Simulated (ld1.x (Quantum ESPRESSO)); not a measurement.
# A PAW potential for promethium, from input to tests, part 2 of 2

Task: generate the file, and judge it by its errors in other configurations, its logarithmic derivatives, its ghosts and its cutoff.

ld1.x (Quantum ESPRESSO) 7.5; LDA (PW92), scalar-relativistic. The steps go on from the part before.

## (3) Transferability test

Pm.test.in

```
 &input
   title='Pm', zed=61., rel=1, dft='PW', iswitch=2,
   config='[Xe] 4f5 5d0 6s1.75 6p0'
 /
 &test
   file_pseudo='Pm.UPF', nconf=10,
   configts(1)='4f5 5s2 5p6 5d0 6s1.75 6p0',
   configts(2)='4f5 5s2 5p6 5d0 6s2 6p0',
   configts(3)='4f5 5s2 5p6 5d0 6s1 6p0',
   configts(4)='4f5 5s2 5p6 5d0 6s0 6p0',
   configts(5)='4f5 5s2 5p6 5d1 6s0 6p0',
   configts(6)='4f5 5s2 5p6 5d0.5 6s1.5 6p0',
   configts(7)='4f5 5s1 5p6 5d0 6s2 6p0',
   configts(8)='4f4 5s2 5p6 5d0 6s2 6p0',
   configts(9)='4f5 5s2 5p6 5d0 6s1.75 6p0', lsdts(9)=1,
   configts(10)='4f5 5s2 5p6 5d0 6s2 6p0', lsdts(10)=1
 /
```

Command:

```sh
$ ld1.x < Pm.test.in > Pm.test.out
```

Pm.test.out, the pseudopotential blocks:

```text
     ---------------------- Testing the pseudopotential ----------------------

     Pm
     scalar relativistic calculation

     atomic number is 61.00   valence charge is 15.00
     dft =SLA  PW   NOGX NOGC   lsd =0 sic =0 latt =0  beta=0.20 tr2=1.0E-14
     mesh =1259 r(mesh) = 100.89962 xmin = -7.00 dx = 0.01250

     n l     nl             e AE (Ry)        e PS (Ry)    De AE-PS (Ry)
     4 3     4F   1( 5.00)       -0.27602       -0.27608        0.00007
     1 0     5S   1( 2.00)       -3.19106       -3.19105       -0.00001
     2 1     5P   1( 6.00)       -1.77708       -1.77711        0.00003
     3 2     5D   1( 0.00)       -0.23806       -0.23809        0.00003
     2 0     6S   1( 1.75)       -0.35573       -0.35574        0.00000
     3 1     6P   1( 0.00)       -0.16437       -0.16437        0.00000

     eps = 8.7E-15  iter = 11

     Etot =  -20026.953527 Ry,  -10013.476764 Ha, -272480.583883 eV
     Etotps =  -554.673066 Ry,    -277.336533 Ha,   -7546.711516 eV

     Ekin =     267.706775 Ry,     133.853387 Ha,    3642.336228 eV
     Encl =    -501.543702 Ry,    -250.771851 Ha,   -6823.849695 eV
     Ehrt =     122.198356 Ry,      61.099178 Ha,    1662.593329 eV
     Ecxc =    -443.034495 Ry,    -221.517247 Ha,   -6027.791377 eV
     (Ecc =     -13.723536 Ry,      -6.861768 Ha,    -186.718218 eV)

     ---------------------- End of pseudopotential test ----------------------

     ---------------------- Testing the pseudopotential ----------------------

     Pm
     scalar relativistic calculation

     atomic number is 61.00   valence charge is 15.00
     dft =SLA  PW   NOGX NOGC   lsd =0 sic =0 latt =0  beta=0.20 tr2=1.0E-14
     mesh =1259 r(mesh) = 100.89962 xmin = -7.00 dx = 0.01250

     n l     nl             e AE (Ry)        e PS (Ry)    De AE-PS (Ry)
     4 3     4F   1( 5.00)       -0.17237       -0.17484        0.00247
     1 0     5S   1( 2.00)       -3.08627       -3.08549       -0.00078
     2 1     5P   1( 6.00)       -1.67248       -1.67354        0.00106
     3 2     5D   1( 0.00)       -0.14317       -0.14382        0.00065
     2 0     6S   1( 2.00)       -0.27034       -0.27021       -0.00012
     3 1     6P   1( 0.00)       -0.09306       -0.09292       -0.00014

     eps = 9.4E-15  iter = 23

     Etot =  -20027.031675 Ry,  -10013.515838 Ha, -272481.647137 eV
     Etotps =  -554.751232 Ry,    -277.375616 Ha,   -7547.775021 eV
     dEtot_ae =      -0.078148 Ry
     dEtot_ps =      -0.078166 Ry,   Delta E=       0.000018 Ry

     Ekin =     267.648541 Ry,     133.824271 Ha,    3641.543918 eV
     Encl =    -503.020709 Ry,    -251.510354 Ha,   -6843.945394 eV
     Ehrt =     123.718570 Ry,      61.859285 Ha,    1683.276899 eV
     Ecxc =    -443.097635 Ry,    -221.548817 Ha,   -6028.650443 eV
     (Ecc =     -13.723536 Ry,      -6.861768 Ha,    -186.718218 eV)

     ---------------------- End of pseudopotential test ----------------------

     ---------------------- Testing the pseudopotential ----------------------

     Pm
     scalar relativistic calculation

     atomic number is 61.00   valence charge is 15.00
     dft =SLA  PW   NOGX NOGC   lsd =0 sic =0 latt =0  beta=0.20 tr2=1.0E-14
     mesh =1259 r(mesh) = 100.89962 xmin = -7.00 dx = 0.01250

     n l     nl             e AE (Ry)        e PS (Ry)    De AE-PS (Ry)
     4 3     4F   1( 5.00)       -0.61925       -0.60934       -0.00990  !
     1 0     5S   1( 2.00)       -3.53805       -3.54119        0.00314
     2 1     5P   1( 6.00)       -2.12259       -2.11861       -0.00399
     3 2     5D   1( 0.00)       -0.55056       -0.54758       -0.00298
     2 0     6S   1( 1.00)       -0.62951       -0.63055        0.00104
     3 1     6P   1( 0.00)       -0.39792       -0.39961        0.00169

     eps = 3.3E-16  iter = 28

     Etot =  -20026.585585 Ry,  -10013.292792 Ha, -272475.577768 eV
     Etotps =  -554.304664 Ry,    -277.152332 Ha,   -7541.699161 eV
     dEtot_ae =       0.367943 Ry
     dEtot_ps =       0.368401 Ry,   Delta E=      -0.000459 Ry

     Ekin =     267.869172 Ry,     133.934586 Ha,    3644.545755 eV
     Encl =    -496.677321 Ry,    -248.338661 Ha,   -6757.639216 eV
     Ehrt =     117.338381 Ry,      58.669191 Ha,    1596.470009 eV
     Ecxc =    -442.834897 Ry,    -221.417448 Ha,   -6025.075709 eV
     (Ecc =     -13.723536 Ry,      -6.861768 Ha,    -186.718218 eV)

     ---------------------- End of pseudopotential test ----------------------
```

7 tests gave no usable energy difference (4f5 5s2 5p6 5d0 6s0 6p0; 4f5 5s2 5p6 5d1 6s0 6p0; 4f5 5s2 5p6 5d0.5 6s1.5 6p0; 4f5 5s1 5p6 5d0 6s2 6p0; others); the test run stopped with "negative rho".

Excitation and ionisation energies from 4f5 5s2 5p6 5d0 6s1.75 6p0, with the error of the potential.

| valence configuration | charge | ΔE all-electron (eV) | error AE − PS (meV) |
| --- | --- | --- | --- |
| 4f5 5s2 5p6 5d0 6s2 6p0 | 0 | -1.063 | +0.2 |
| 4f5 5s2 5p6 5d0 6s1 6p0 | +1 | 5.006 | -6.2 |

## (4) Logarithmic derivatives

Taken from the files of the generation run. The phase is arctan(r·u′/u) with u = r·R, unwrapped, with energies in Ry. A pole is an energy at which the radial function vanishes at the test radius. The pseudo phase is shifted by a multiple of π to meet the all-electron one at the reference energy. Levels narrower than the energy grid can be missing from the poles. The last column is the largest difference on the grid between −1 and +1 Ry.

| channel | radius (bohr) | reference (Ry) | poles AE | poles PS | window around the reference with phases within 0.05 rad (Ry) | largest difference near zero (rad) |
| --- | --- | --- | --- | --- | --- | --- |
| s | 3.56 | -0.36 | -3.18, 1.09 | -3.18, 1.09 | below 3.0 | 0.001 |
| p | 3.56 | -0.16 | -1.72, 2.01 | -1.72, 1.92 | below 2.8 | 0.005 |
| d | 3.56 | -0.24 | 0.18, 3.72 | 0.20, 3.39, 4.42 | below 1.5 | 0.022 |
| f | 3.56 | -0.28 | -0.25, 2.26 | -0.25, 2.28 | below 3.4 | 0.004 |

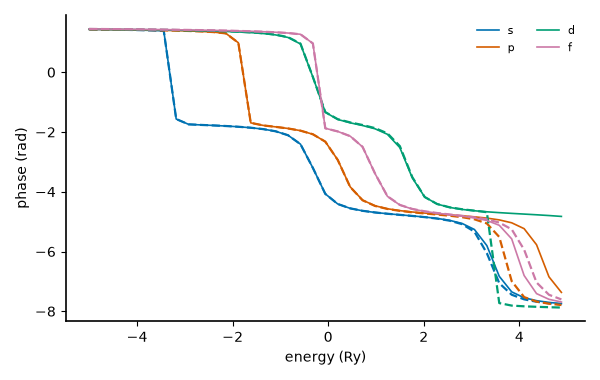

Phases by channel: all-electron solid, pseudo dashed.

## (5) Plane-wave convergence, by spherical Bessel functions

A separate test, outside the generator: the pseudo-atom's Hamiltonian at the reference potential is diagonalised in spherical Bessel functions j_l(qr) that vanish at 20 bohr, with q² up to the cutoff.

All-electron valence levels (Ry): 5s -3.1911, 6s -0.3557, 5p -1.7771, 6p -0.1644, 5d -0.2381, 4f -0.2760. The lowest levels of each channel (Ry) by cutoff; the last column sums, over occupied levels, occupation times the distance from the level at 400 Ry. A positive value at high cutoff is not a bound level.

```csv
cutoff (Ry),s #1,s #2,p #1,p #2,d #1,f #1,Σ f·Δε (mRy)
8,-3.1775,-0.3472,-1.7658,-0.1494,-0.2372,0.0541,1760.7
18,-3.1909,-0.3556,-1.7769,-0.1640,-0.2381,0.0541,1652.6
30,-3.1911,-0.3558,-1.7771,-0.1644,-0.2381,0.0540,1650.8
50,-3.1911,-0.3558,-1.7771,-0.1644,-0.2381,0.0536,1648.6
80,-3.1911,-0.3558,-1.7771,-0.1644,-0.2381,-0.2348,206.4
120,-3.1911,-0.3558,-1.7771,-0.1644,-0.2381,-0.2741,10.0
140,-3.1911,-0.3558,-1.7771,-0.1644,-0.2381,-0.2749,6.0
180,-3.1911,-0.3558,-1.7771,-0.1644,-0.2381,-0.2759,1.1
230,-3.1911,-0.3558,-1.7771,-0.1644,-0.2381,-0.2760,0.4
300,-3.1911,-0.3558,-1.7771,-0.1644,-0.2381,-0.2761,0.2
400,-3.1911,-0.3558,-1.7771,-0.1644,-0.2381,-0.2761,0.0
```

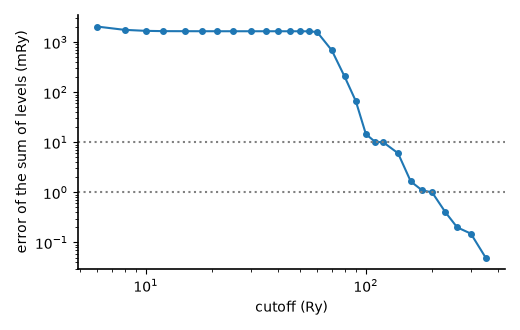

Occupation-weighted error of the valence levels against the cutoff; the dotted lines mark 10 and 1 mRy.

The sum stays within 10 mRy from 140 Ry and within 1 mRy from 230 Ry. The sum leaves out empty levels, which can need more. Ghost test: no level below the all-electron spectrum of its channel (s, p, d, f tested).

## (6) Outcome

This closing draws on all 2 parts.

```
                                                quantity                                                     value
               cutoffs for 10 and 1 mRy, occupied levels                                         140 Ry and 230 Ry
                                            bound ghosts                                                none found
                            largest test error (AE − PS)  -6.2 meV, for 4f5 5s2 5p6 5d0 6s1 6p0 (7 tests unsolved)
largest phase difference near zero energy, channels read                                                 0.022 rad
         lowest eigenvalue of the overlap (Bessel basis)                                                 0.125 (p)
```

In words: By total energies transferability is good where solved: the largest error is 6.2 meV on 5.0 eV, for 4f5 5s2 5p6 5d0 6s1 6p0. The test run broke off, so later configurations gave nothing; the verdict rests on few tests. By its cutoff, 140 Ry for the looser tolerance, it is very hard. The slowest occupied level is 4f: taken alone it needs 160 Ry to come within 1 mRy, against 15 Ry for 6s. No bound ghost shows below the valence levels. Near zero energy the phases of the channels with partial waves agree within 0.022 rad.

The run behind this took 1.7 s of wall time on one thread of Arm Neoverse V2. The machine was shared with other jobs, which can slow a run.
